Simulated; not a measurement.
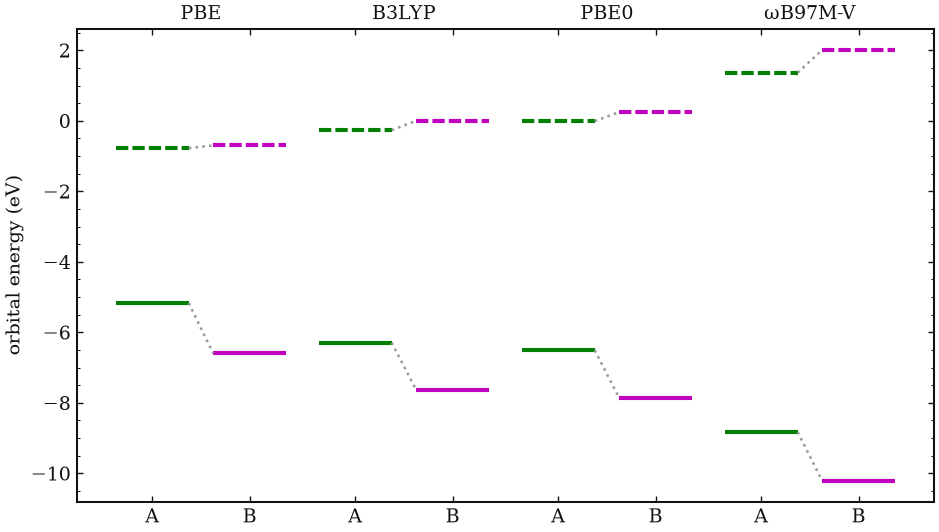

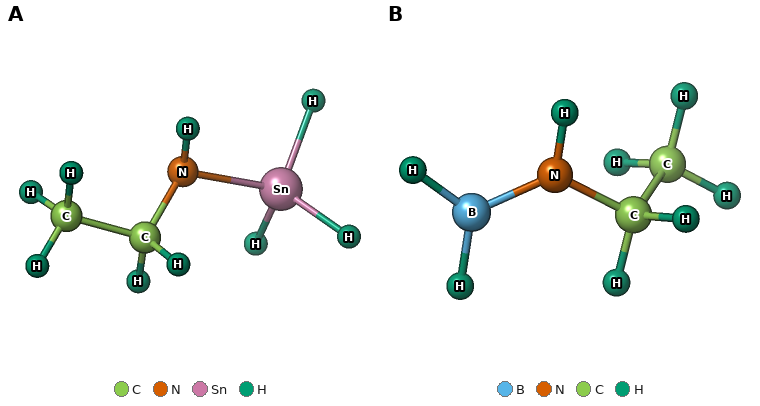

One change: A, C₂H₉NSn (SMILES CC[NH][SnH3]), becomes B, C₂H₈BN (SMILES BNCC). SnH₃ on N is replaced by BH₂. HOMO (solid) and LUMO (dashed) computed in def2-TZVPP at PBE0-D4/def2-TZVP geometries, both minima by their frequencies, gas phase. Empty levels above zero depend strongly on the basis.

**What does the change do to HOMO and LUMO?**

PBE: the HOMO falls by 1.43 eV, the LUMO rises by 0.07 eV, and the separation goes from 4.40 to 5.90 eV. B3LYP: the HOMO falls by 1.34 eV, the LUMO rises by 0.26 eV, and the separation goes from 6.03 to 7.63 eV. PBE0: the HOMO falls by 1.35 eV, the LUMO rises by 0.26 eV, and the separation goes from 6.50 to 8.10 eV. ωB97M-V: the HOMO falls by 1.38 eV, the LUMO rises by 0.64 eV, and the separation goes from 10.20 to 12.21 eV.

**Do the functionals agree on the effect?**

They agree on the direction for both levels; the HOMO shift lies between −1.43 and −1.34 eV and the LUMO shift between 0.07 and 0.64 eV, while the separations themselves differ by up to 6.3 eV between functionals.

Known limits of this run: core potentials past krypton; spin-orbit coupling is left out, and with Sn it can shift these values; one conformer of each flexible molecule.
